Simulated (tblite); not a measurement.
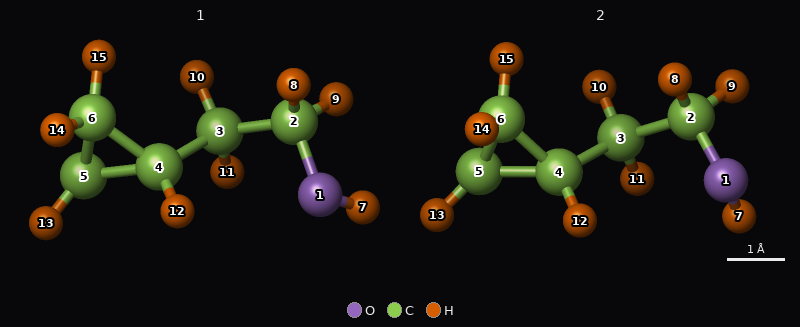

Two geometries of C₅H₉O (multiplicity 2), drawn at one scale. One is the start of a relaxation, the other its converged end. Style: ball-and-stick. Shown face on.

Theory: tblite 0.8.0, GFN2-xTB geometry optimisation, gas phase. 

> Which geometry has the lower energy?

Structure 2 is the relaxed one. The atom that moves furthest after the best rigid fit is H14 (0.49 Å). Largest moves by element: H 0.49 Å, O 0.36 Å, C 0.19 Å. Among the contacts that change: C4–C5 1.518 → 1.461 Å, C2–C3 1.479 → 1.531 Å, O1–H7 1.004 → 0.964 Å, C6–H15 1.116 → 1.083 Å. Among the angles between lasting bonds that change: C6–C5–H13 113.5° → 132.0°, C4–C5–H13 119.6° → 132.4°, C3–C4–C5 111.9° → 121.1°. Groups turn about O1–C2 by about 55°. After 105 geometry steps the energy has fallen by 0.636 eV. The run took 0.46 s on 1 thread of Arm Neoverse V1 (shared host).
